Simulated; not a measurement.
# Molecular dynamics, with input and output: C4H9Cl3Ge (part 3 of 4)

The same run, continued: C4H9Cl3Ge, SMILES C[C](C)(C)[Ge]([Cl])([Cl])[Cl]; RKS BLYP-d3bjatm/def2-SVP. The geometry comes from this level: PBE0-D4/def2-TZVP.

Geometry of the input (Å):
```
C  1.3922  0.7637  0.1641
C  0.1168  -0.0695  0.1520
C  0.4218  -1.5341  -0.1360
C  -0.6503  0.0838  1.4593
Ge -1.0285  0.6042  -1.3007
Cl -1.5433  2.6651  -1.0156
Cl -0.0630  0.4543  -3.2084
Cl -2.8659  -0.4908  -1.4370
H  2.0452  0.4055  0.9672
H  1.1868  1.8206  0.3489
H  1.9432  0.6791  -0.7754
H  -0.4862  -2.1408  -0.1675
H  1.0598  -1.9296  0.6617
H  0.9540  -1.6613  -1.0815
H  -0.0299  -0.2859  2.2828
H  -1.5783  -0.4926  1.4572
H  -0.8937  1.1279  1.6689
```

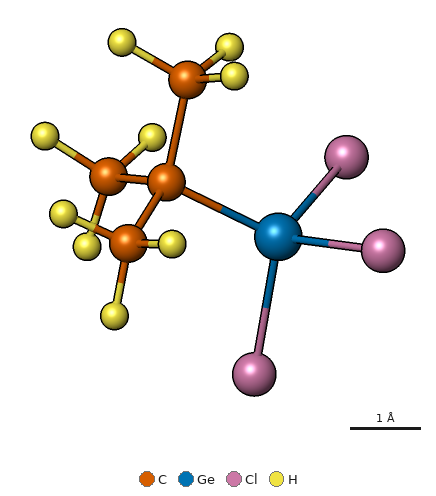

Fig. 1: The geometry at step 27 of the log (ball-and-stick view, seen at a tilt).

### Trajectory as extended XYZ, continued
```
17
Properties=species:S:1:pos:R:3:forces:R:3 step=18 time_fs=9.0 energy=-98361.95011 temperature=424.0
C     1.3852    0.7687    0.1903   -1.0747  -0.5181   1.6637
C     0.1128   -0.0993    0.1194   -0.2603  -0.1997   0.5099
C     0.3770   -1.5822   -0.2041    2.4195   0.1703   0.9336
C    -0.7168    0.1256    1.3821    0.5854   2.2200   1.0096
Ge   -0.9936    0.5728   -1.2883   -0.7869   1.7550  -0.9436
Cl   -1.5785    2.7500   -0.9785    0.3054  -0.7827  -0.0779
Cl   -0.0676    0.4348   -3.2443    0.2446  -0.0089  -0.3125
Cl   -2.8507   -0.5004   -1.4139   -0.5928  -0.3968   0.0068
H     2.0095    0.5766    1.0748    0.1031  -0.6347   0.3286
H     1.1202    1.7971    0.3347   -0.4299   1.2694  -0.1714
H     1.9853    0.6759   -0.6550    1.3910  -0.2140  -2.1069
H    -0.5098   -2.2579   -0.2452    0.3247   0.3460  -0.1571
H     1.0575   -1.8457    0.6936   -0.7980  -0.4637  -0.9452
H     1.0869   -1.6249   -1.1050   -1.0713  -0.3412   0.6497
H    -0.0978   -0.0500    2.2710    0.2356  -0.5262   0.3553
H    -1.6856   -0.3051    1.5327   -0.9006  -1.2133  -0.3573
H    -0.9635    1.2248    1.5183    0.3051  -0.4613  -0.3852
17
Properties=species:S:1:pos:R:3:forces:R:3 step=19 time_fs=9.5 energy=-98362.00633 temperature=452.8
C     1.3860    0.7700    0.1930   -1.1835  -0.5637   1.3544
C     0.1118   -0.1015    0.1181   -0.1856  -0.1809   0.5630
C     0.3780   -1.5842   -0.2065    2.1282   0.2312   0.9732
C    -0.7215    0.1305    1.3816    0.7127   2.0632   0.6878
Ge   -0.9918    0.5715   -1.2878   -0.8314   1.7972  -1.0030
Cl   -1.5803    2.7545   -0.9764    0.3266  -0.8405  -0.0857
Cl   -0.0676    0.4337   -3.2466    0.2326  -0.0049  -0.2860
Cl   -2.8503   -0.5012   -1.4126   -0.5804  -0.3865   0.0055
H     2.0017    0.5735    1.0752    0.2047  -0.6053   0.4802
H     1.1115    1.7978    0.3235   -0.3908   1.2605  -0.1236
H     1.9900    0.6768   -0.6532    1.3185  -0.2189  -1.9898
H    -0.5038   -2.2597   -0.2542    0.1960   0.2990  -0.1391
H     1.0457   -1.8543    0.6853   -0.6283  -0.4828  -0.7639
H     1.0752   -1.6321   -1.1015   -0.8456  -0.3077   0.4303
H    -0.1051   -0.0470    2.2652    0.3301  -0.5191   0.5080
H    -1.6832   -0.3110    1.5256   -1.0114  -1.1924  -0.3234
H    -0.9587    1.2273    1.4985    0.2075  -0.3484  -0.2879
17
Properties=species:S:1:pos:R:3:forces:R:3 step=20 time_fs=10.0 energy=-98362.07779 temperature=489.2
C     1.3866    0.7711    0.1960   -1.1532  -0.5245   0.8770
C     0.1106   -0.1036    0.1168   -0.1022  -0.1622   0.6130
C     0.3794   -1.5862   -0.2086    1.7476   0.3139   1.0143
C    -0.7260    0.1358    1.3812    0.7433   1.7905   0.4123
Ge   -0.9901    0.5703   -1.2873   -0.8750   1.8338  -1.0619
Cl   -1.5822    2.7589   -0.9744    0.3472  -0.8959  -0.0931
Cl   -0.0676    0.4326   -3.2489    0.2203  -0.0011  -0.2591
Cl   -2.8499   -0.5021   -1.4113   -0.5673  -0.3757   0.0037
H     1.9944    0.5689    1.0767    0.2839  -0.5606   0.5955
H     1.1018    1.8015    0.3120   -0.3122   1.1297  -0.0844
H     1.9980    0.6772   -0.6561    1.0956  -0.1986  -1.6583
H    -0.4973   -2.2608   -0.2635    0.0510   0.2437  -0.1205
H     1.0324   -1.8640    0.6750   -0.4145  -0.5153  -0.5221
H     1.0614   -1.6402   -1.0970   -0.5662  -0.2730   0.1465
H    -0.1117   -0.0453    2.2606    0.3954  -0.5001   0.6233
H    -1.6831   -0.3198    1.5178   -0.9928  -1.1017  -0.3027
H    -0.9534    1.2289    1.4780    0.0991  -0.2031  -0.1835
17
Properties=species:S:1:pos:R:3:forces:R:3 step=21 time_fs=10.5 energy=-98362.14649 temperature=524.1
C     1.3869    0.7722    0.1992   -1.0175  -0.4137   0.3067
C     0.1095   -0.1058    0.1157   -0.0100  -0.1438   0.6598
C     0.3812   -1.5881   -0.2106    1.2888   0.4165   1.0533
C    -0.7305    0.1415    1.3809    0.6879   1.4059   0.1971
Ge   -0.9883    0.5690   -1.2868   -0.9177   1.8651  -1.1205
Cl   -1.5840    2.7633   -0.9723    0.3671  -0.9489  -0.1000
Cl   -0.0677    0.4315   -3.2513    0.2078   0.0027  -0.2319
Cl   -2.8496   -0.5030   -1.4100   -0.5537  -0.3643   0.0013
H     1.9877    0.5629    1.0797    0.3323  -0.4991   0.6604
H     1.0914    1.8078    0.3004   -0.1980   0.8953  -0.0487
H     2.0086    0.6772   -0.6631    0.7677  -0.1602  -1.1788
H    -0.4907   -2.2613   -0.2730   -0.1028   0.1852  -0.1014
H     1.0181   -1.8750    0.6636   -0.1637  -0.5621  -0.2266
H     1.0463   -1.6489   -1.0921   -0.2445  -0.2389  -0.1909
H    -0.1173   -0.0448    2.2576    0.4226  -0.4665   0.6884
H    -1.6855   -0.3312    1.5092   -0.8504  -0.9399  -0.2927
H    -0.9479    1.2301    1.4571   -0.0159  -0.0335  -0.0755
17
Properties=species:S:1:pos:R:3:forces:R:3 step=22 time_fs=11.0 energy=-98362.19355 temperature=548.1
C     1.3870    0.7732    0.2025   -0.8192  -0.2551  -0.2713
C     0.1084   -0.1080    0.1147    0.0908  -0.1257   0.7039
C     0.3833   -1.5899   -0.2123    0.7765   0.5334   1.0827
C    -0.7347    0.1475    1.3807    0.5731   0.9288   0.0481
Ge   -0.9866    0.5679   -1.2864   -0.9594   1.8914  -1.1787
Cl   -1.5857    2.7676   -0.9703    0.3864  -0.9997  -0.1066
Cl   -0.0677    0.4304   -3.2536    0.1950   0.0065  -0.2045
Cl   -2.8492   -0.5038   -1.4088   -0.5396  -0.3525  -0.0016
H     1.9819    0.5558    1.0842    0.3444  -0.4201   0.6654
H     1.0805    1.8164    0.2886   -0.0575   0.5890  -0.0111
H     2.0210    0.6767   -0.6728    0.3913  -0.1130  -0.6327
H    -0.4843   -2.2613   -0.2829   -0.2567   0.1294  -0.0816
H     1.0035   -1.8873    0.6516    0.1113  -0.6218   0.1069
H     1.0306   -1.6581   -1.0877    0.0992  -0.2064  -0.5594
H    -0.1219   -0.0454    2.2562    0.4066  -0.4166   0.6958
H    -1.6899   -0.3448    1.4999   -0.6101  -0.7156  -0.2878
H    -0.9425    1.2312    1.4360   -0.1322   0.1481   0.0325
17
Properties=species:S:1:pos:R:3:forces:R:3 step=23 time_fs=11.5 energy=-98362.20669 temperature=555.1
C     1.3870    0.7741    0.2057   -0.5964  -0.0781  -0.7868
C     0.1073   -0.1102    0.1138    0.1994  -0.1075   0.7457
C     0.3855   -1.5916   -0.2138    0.2516   0.6531   1.0919
C    -0.7389    0.1537    1.3804    0.4326   0.3925  -0.0379
Ge   -0.9850    0.5668   -1.2861   -1.0001   1.9131  -1.2363
Cl   -1.5875    2.7718   -0.9683    0.4051  -1.0484  -0.1129
Cl   -0.0677    0.4293   -3.2560    0.1820   0.0104  -0.1768
Cl   -2.8490   -0.5048   -1.4075   -0.5251  -0.3403  -0.0049
H     1.9769    0.5476    1.0904    0.3191  -0.3241   0.6081
H     1.0695    1.8263    0.2768    0.0974   0.2481   0.0323
H     2.0343    0.6760   -0.6841    0.0170  -0.0654  -0.0919
H    -0.4786   -2.2610   -0.2929   -0.4011   0.0822  -0.0608
H     0.9891   -1.9012    0.6398    0.3899  -0.6890   0.4520
H     1.0151   -1.6679   -1.0846    0.4353  -0.1755  -0.9223
H    -0.1255   -0.0469    2.2564    0.3481  -0.3497   0.6452
H    -1.6957   -0.3602    1.4900   -0.3107  -0.4464  -0.2817
H    -0.9373    1.2326    1.4150   -0.2442   0.3248   0.1371
17
Properties=species:S:1:pos:R:3:forces:R:3 step=24 time_fs=12.0 energy=-98362.18457 temperature=544.2
C     1.3868    0.7750    0.2087   -0.3760   0.0894  -1.1971
C     0.1062   -0.1125    0.1131    0.3140  -0.0884   0.7863
C     0.3877   -1.5931   -0.2151   -0.2312   0.7568   1.0691
C    -0.7430    0.1600    1.3801    0.2974  -0.1604  -0.0712
Ge   -0.9833    0.5658   -1.2858   -1.0395   1.9305  -1.2929
Cl   -1.5892    2.7760   -0.9662    0.4233  -1.0948  -0.1192
Cl   -0.0677    0.4282   -3.2584    0.1690   0.0146  -0.1490
Cl   -2.8487   -0.5057   -1.4062   -0.5103  -0.3277  -0.0087
H     1.9726    0.5387    1.0980    0.2600  -0.2132   0.4937
H     1.0587    1.8368    0.2650    0.2537  -0.0923   0.0830
H     2.0477    0.6751   -0.6955   -0.3200  -0.0229   0.3940
H    -0.4738   -2.2606   -0.3031   -0.5262   0.0494  -0.0384
H     0.9756   -1.9166    0.6291    0.6453  -0.7529   0.7713
H     1.0007   -1.6781   -1.0838    0.7274  -0.1440  -1.2311
H    -0.1283   -0.0494    2.2582    0.2529  -0.2669   0.5436
H    -1.7023   -0.3766    1.4793    0.0066  -0.1540  -0.2693
H    -0.9327    1.2348    1.3943   -0.3465   0.4768   0.2362
17
Properties=species:S:1:pos:R:3:forces:R:3 step=26 time_fs=13.0 energy=-98362.07635 temperature=489.7
C     1.3863    0.7769    0.2140    0.0009   0.3176  -1.6639
C     0.1043   -0.1171    0.1121    0.5525  -0.0422   0.8657
C     0.3920   -1.5958   -0.2171   -0.8517   0.8117   0.8986
C    -0.7510    0.1723    1.3796    0.1167  -1.1427  -0.0433
Ge   -0.9802    0.5640   -1.2852   -1.1136   1.9537  -1.4006
Cl   -1.5926    2.7841   -0.9622    0.4578  -1.1807  -0.1321
Cl   -0.0676    0.4260   -3.2631    0.1433   0.0238  -0.0938
Cl   -2.8483   -0.5076   -1.4036   -0.4806  -0.3019  -0.0168
H     1.9657    0.5196    1.1163    0.0749   0.0365   0.1465
H     1.0393    1.8565    0.2423    0.5295  -0.6676   0.2027
H     2.0716    0.6733   -0.7147   -0.8190   0.0364   1.1122
H    -0.4682   -2.2593   -0.3236   -0.6847   0.0434   0.0137
H     0.9538   -1.9531    0.6139    0.9700  -0.8047   1.1607
H     0.9775   -1.6994   -1.0914    1.0476  -0.0617  -1.4897
H    -0.1324   -0.0559    2.2654   -0.0048  -0.0674   0.2407
H    -1.7148   -0.4099    1.4561    0.5646   0.4161  -0.2155
H    -0.9263    1.2429    1.3547   -0.5033   0.6299   0.4149
17
Properties=species:S:1:pos:R:3:forces:R:3 step=27 time_fs=13.5 energy=-98362.01885 temperature=460.5
C     1.3860    0.7780    0.2162    0.1438   0.3588  -1.7417
C     0.1035   -0.1194    0.1119    0.6714  -0.0118   0.9047
C     0.3939   -1.5969   -0.2178   -0.9256   0.7125   0.7569
C    -0.7549    0.1781    1.3793    0.0826  -1.5051  -0.0166
Ge   -0.9786    0.5632   -1.2851   -1.1476   1.9601  -1.4502
Cl   -1.5942    2.7880   -0.9602    0.4741  -1.2201  -0.1389
Cl   -0.0675    0.4249   -3.2655    0.1308   0.0288  -0.0668
Cl   -2.8482   -0.5087   -1.4023   -0.4657  -0.2888  -0.0210
H     1.9627    0.5101    1.1263   -0.0298   0.1648  -0.0519
H     1.0313    1.8642    0.2315    0.6347  -0.8717   0.2671
H     2.0808    0.6724   -0.7207   -0.9743   0.0519   1.3359
H    -0.4678   -2.2586   -0.3339   -0.7064   0.0736   0.0446
H     0.9462   -1.9742    0.6103    0.9978  -0.7575   1.1654
H     0.9696   -1.7103   -1.1004    1.0438  -0.0014  -1.3811
H    -0.1343   -0.0596    2.2700   -0.1423   0.0395   0.0718
H    -1.7193   -0.4254    1.4438    0.7650   0.6611  -0.1739
H    -0.9248    1.2491    1.3364   -0.5523   0.6052   0.4956
17
Properties=species:S:1:pos:R:3:forces:R:3 step=28 time_fs=14.0 energy=-98361.97214 temperature=436.6
C     1.3858    0.7791    0.2180    0.2515   0.3490  -1.7400
C     0.1028   -0.1217    0.1119    0.7869   0.0256   0.9425
C     0.3956   -1.5978   -0.2183   -0.8506   0.5124   0.5950
C    -0.7589    0.1837    1.3790    0.0828  -1.7584  -0.0011
Ge   -0.9772    0.5624   -1.2849   -1.1789   1.9633  -1.4959
Cl   -1.5958    2.7919   -0.9582    0.4898  -1.2572  -0.1459
Cl   -0.0675    0.4238   -3.2679    0.1186   0.0342  -0.0404
Cl   -2.8481   -0.5097   -1.4010   -0.4510  -0.2756  -0.0250
H     1.9595    0.5009    1.1361   -0.1289   0.2880  -0.2442
H     1.0249    1.8699    0.2214    0.7128  -1.0105   0.3310
H     2.0877    0.6717   -0.7235   -1.0697   0.0585   1.4744
H    -0.4691   -2.2576   -0.3441   -0.6870   0.1241   0.0791
H     0.9410   -1.9972    0.6094    0.9321  -0.6474   1.0338
H     0.9641   -1.7213   -1.1128    0.9422   0.0743  -1.1218
H    -0.1365   -0.0631    2.2748   -0.2703   0.1439  -0.0887
H    -1.7219   -0.4393    1.4309    0.9010   0.8653  -0.1245
H    -0.9246    1.2568    1.3192   -0.5811   0.5104   0.5716
17
Properties=species:S:1:pos:R:3:forces:R:3 step=29 time_fs=14.5 energy=-98361.93795 temperature=419.0
C     1.3856    0.7803    0.2194    0.3211   0.2908  -1.6747
C     0.1023   -0.1240    0.1120    0.8968   0.0708   0.9778
C     0.3972   -1.5987   -0.2187   -0.6683   0.2205   0.4298
C    -0.7628    0.1889    1.3787    0.1123  -1.9021  -0.0067
Ge   -0.9757    0.5617   -1.2848   -1.2072   1.9634  -1.5368
Cl   -1.5974    2.7957   -0.9563    0.5047  -1.2920  -0.1532
Cl   -0.0674    0.4227   -3.2703    0.1069   0.0398  -0.0147
Cl   -2.8480   -0.5107   -1.3997   -0.4365  -0.2625  -0.0288
H     1.9561    0.4924    1.1453   -0.2145   0.4011  -0.4165
H     1.0201    1.8732    0.2121    0.7618  -1.0819   0.3918
H     2.0921    0.6712   -0.7227   -1.1080   0.0562   1.5325
H    -0.4721   -2.2564   -0.3540   -0.6292   0.1908   0.1169
H     0.9381   -2.0216    0.6111    0.7893  -0.4768   0.7893
H     0.9609   -1.7320   -1.1279    0.7712   0.1626  -0.7514
H    -0.1394   -0.0663    2.2794   -0.3800   0.2409  -0.2290
H    -1.7224   -0.4511    1.4178    0.9710   1.0229  -0.0696
H    -0.9258    1.2657    1.3034   -0.5914   0.3554   0.6431
17
Properties=species:S:1:pos:R:3:forces:R:3 step=30 time_fs=15.0 energy=-98361.91342 temperature=406.4
C     1.3855    0.7815    0.2206    0.3496   0.1881  -1.5564
C     0.1019   -0.1263    0.1124    0.9992   0.1245   1.0091
C     0.3986   -1.5995   -0.2191   -0.4322  -0.1380   0.2747
C    -0.7667    0.1937    1.3784    0.1672  -1.9460  -0.0388
Ge   -0.9743    0.5611   -1.2848   -1.2319   1.9606  -1.5722
Cl   -1.5989    2.7993   -0.9543    0.5189  -1.3245  -0.1607
Cl   -0.0673    0.4216   -3.2728    0.0957   0.0456   0.0103
Cl   -2.8480   -0.5118   -1.3985   -0.4221  -0.2494  -0.0323
H     1.9521    0.4849    1.1536   -0.2809   0.5001  -0.5583
H     1.0172    1.8738    0.2037    0.7808  -1.0856   0.4475
H     2.0938    0.6708   -0.7183   -1.0903   0.0450   1.5127
H    -0.4765   -2.2547   -0.3637   -0.5389   0.2674   0.1573
H     0.9370   -2.0473    0.6146    0.5961  -0.2590   0.4716
H     0.9596   -1.7424   -1.1447    0.5645   0.2577  -0.3219
H    -0.1432   -0.0690    2.2835   -0.4655   0.3262  -0.3406
H    -1.7206   -0.4605    1.4045    0.9757   1.1302  -0.0114
H    -0.9284    1.2755    1.2891   -0.5856   0.1572   0.7094
17
Properties=species:S:1:pos:R:3:forces:R:3 step=31 time_fs=15.5 energy=-98361.89428 temperature=396.6
C     1.3854    0.7828    0.2214    0.3329   0.0448  -1.3901
C     0.1018   -0.1285    0.1129    1.0927   0.1861   1.0347
C     0.4000   -1.6003   -0.2194   -0.1923  -0.5286   0.1373
C    -0.7706    0.1982    1.3781    0.2453  -1.9053  -0.0987
Ge   -0.9729    0.5605   -1.2848   -1.2526   1.9551  -1.6014
Cl   -1.6004    2.8029   -0.9523    0.5323  -1.3550  -0.1683
Cl   -0.0673    0.4205   -3.2752    0.0850   0.0515   0.0343
Cl   -2.8480   -0.5129   -1.3972   -0.4079  -0.2364  -0.0355
H     1.9475    0.4785    1.1605   -0.3246   0.5818  -0.6625
H     1.0161    1.8719    0.1965    0.7693  -1.0218   0.4963
H     2.0928    0.6704   -0.7103   -1.0156   0.0243   1.4147
H    -0.4823   -2.2523   -0.3730   -0.4247   0.3466   0.1991
H     0.9373   -2.0735    0.6193    0.3812  -0.0139   0.1255
H     0.9596   -1.7522   -1.1624    0.3521   0.3525   0.1162
H    -0.1481   -0.0708    2.2867   -0.5230   0.3968  -0.4178
H    -1.7165   -0.4672    1.3912    0.9168   1.1849   0.0477
H    -0.9324    1.2857    1.2765   -0.5669  -0.0634   0.7685
17
Properties=species:S:1:pos:R:3:forces:R:3 step=32 time_fs=16.0 energy=-98361.87697 temperature=387.8
C     1.3854    0.7841    0.2219    0.2662  -0.1350  -1.1755
C     0.1019   -0.1308    0.1137    1.1759   0.2548   1.0529
C     0.4013   -1.6012   -0.2196    0.0153  -0.9153   0.0204
C    -0.7744    0.2022    1.3777    0.3463  -1.7961  -0.1847
Ge   -0.9716    0.5600   -1.2849   -1.2690   1.9470  -1.6239
Cl   -1.6019    2.8064   -0.9504    0.5450  -1.3835  -0.1760
Cl   -0.0672    0.4194   -3.2776    0.0749   0.0573   0.0575
Cl   -2.8480   -0.5140   -1.3959   -0.3938  -0.2237  -0.0382
H     1.9421    0.4736    1.1658   -0.3435   0.6440  -0.7243
H     1.0169    1.8675    0.1903    0.7272  -0.8913   0.5365
H     2.0895    0.6702   -0.6988   -0.8806  -0.0070   1.2356
H    -0.4890   -2.2492   -0.3819   -0.2965   0.4211   0.2405
H     0.9386   -2.0998    0.6242    0.1692   0.2376  -0.2100
H     0.9604   -1.7611   -1.1797    0.1563   0.4404   0.5233
H    -0.1542   -0.0717    2.2889   -0.5507   0.4505  -0.4574
H    -1.7101   -0.4711    1.3780    0.7960   1.1851   0.1052
H    -0.9378    1.2957    1.2657   -0.5383  -0.2858   0.8180
17
Properties=species:S:1:pos:R:3:forces:R:3 step=33 time_fs=16.5 energy=-98361.85906 temperature=378.7
C     1.3855    0.7853    0.2222    0.1442  -0.3465  -0.9101
C     0.1022   -0.1329    0.1147    1.2477   0.3291   1.0625
C     0.4026   -1.6024   -0.2199    0.1705  -1.2673  -0.0760
C    -0.7782    0.2059    1.3774    0.4710  -1.6332  -0.2932
Ge   -0.9703    0.5596   -1.2850   -1.2807   1.9368  -1.6393
Cl   -1.6033    2.8098   -0.9485    0.5569  -1.4104  -0.1836
Cl   -0.0671    0.4183   -3.2800    0.0654   0.0629   0.0799
Cl   -2.8480   -0.5151   -1.3946   -0.3797  -0.2112  -0.0404
H     1.9359    0.4702    1.1694   -0.3370   0.6849  -0.7410
H     1.0194    1.8610    0.1855    0.6552  -0.6958   0.5669
H     2.0841    0.6699   -0.6844   -0.6814  -0.0501   0.9717
H    -0.4965   -2.2450   -0.3902   -0.1645   0.4840   0.2798
H     0.9403   -2.1256    0.6287   -0.0223   0.4769  -0.5072
H     0.9616   -1.7690   -1.1959   -0.0101   0.5164   0.8735
H    -0.1617   -0.0715    2.2901   -0.5480   0.4859  -0.4577
H    -1.7019   -0.4721    1.3651    0.6152   1.1294   0.1589
H    -0.9445    1.3050    1.2569   -0.5023  -0.4920   0.8553
17
Properties=species:S:1:pos:R:3:forces:R:3 step=34 time_fs=17.0 energy=-98361.83865 temperature=368.3
C     1.3856    0.7865    0.2224   -0.0376  -0.5834  -0.5925
C     0.1028   -0.1350    0.1159    1.3071   0.4074   1.0624
C     0.4039   -1.6037   -0.2202    0.2669  -1.5616  -0.1525
C    -0.7818    0.2093    1.3769    0.6201  -1.4287  -0.4195
Ge   -0.9691    0.5592   -1.2852   -1.2877   1.9248  -1.6474
Cl   -1.6047    2.8131   -0.9465    0.5681  -1.4356  -0.1912
Cl   -0.0670    0.4172   -3.2824    0.0564   0.0683   0.1013
Cl   -2.8481   -0.5162   -1.3934   -0.3657  -0.1990  -0.0423
H     1.9289    0.4684    1.1712   -0.3050   0.7034  -0.7110
H     1.0235    1.8528    0.1820    0.5550  -0.4397   0.5862
H     2.0770    0.6695   -0.6677   -0.4156  -0.1057   0.6216
H    -0.5044   -2.2397   -0.3978   -0.0378   0.5300   0.3150
H     0.9419   -2.1502    0.6320   -0.1834   0.6906  -0.7496
H     0.9628   -1.7756   -1.2099   -0.1408   0.5773   1.1533
H    -0.1705   -0.0702    2.2901   -0.5158   0.5022  -0.4183
H    -1.6922   -0.4704    1.3525    0.3771   1.0173   0.2062
H    -0.9524    1.3131    1.2501   -0.4613  -0.6675   0.8782
```

Time and hardware: the run behind this (17 atoms in its input) took 2 min (wall time) on one NVIDIA H100 GPU, with 4 threads of AMD EPYC 7R13. Command: `dft run in.yaml --threads 4 --pin off --events-out ev --progress --plain --max-ram 66560MiB --backend cuda --devices 0, --max-vram 37GiB`. The host and GPU were shared with other jobs. The program was a development build.
